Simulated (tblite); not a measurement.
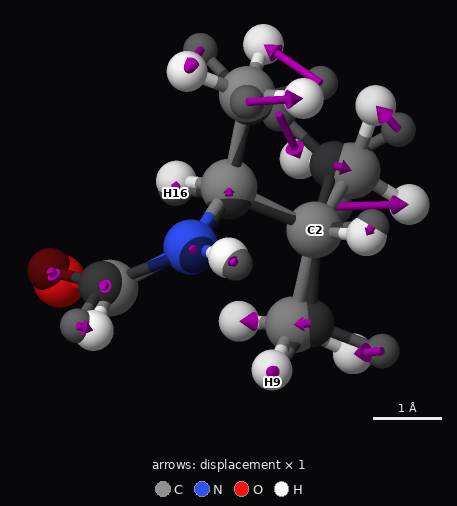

A relaxation of C6H13NO. The starting structure is drawn faded, the final one solid; purple arrows show the displacements, at their true length. The two geometries are superimposed by the best rigid fit.

The picture is a ball-and-stick view, seen from a free direction.

Method: GFN2-xTB geometry optimisation, gas phase in tblite. 

What did the optimiser do to the structure, and how much energy did it gain?

Over 106 geometry steps the energy falls by 1.180 eV. The atom that moves furthest after the best rigid fit is an H atom (1.18 Å). By element the largest moves are H 1.18 Å, C 0.28 Å, O 0.25 Å, N 0.11 Å. Some distances before and after: C–N 1.441 → 1.343 Å, C–O 1.264 → 1.205 Å, C–H 1.138 → 1.088 Å, C–C 1.503 → 1.541 Å. Among the angles between lasting bonds that change: N–C–H 119.6° → 111.8°, C–C–C 105.9° → 112.8°, C–C–C 104.9° → 111.1°. Among other motions, groups turn about C–C by about 60°, C–C by about 55°, C–C by about 25°. The run took 0.52 s on 1 thread of Intel(R) Xeon(R) 6975P-C, with other jobs on the host.
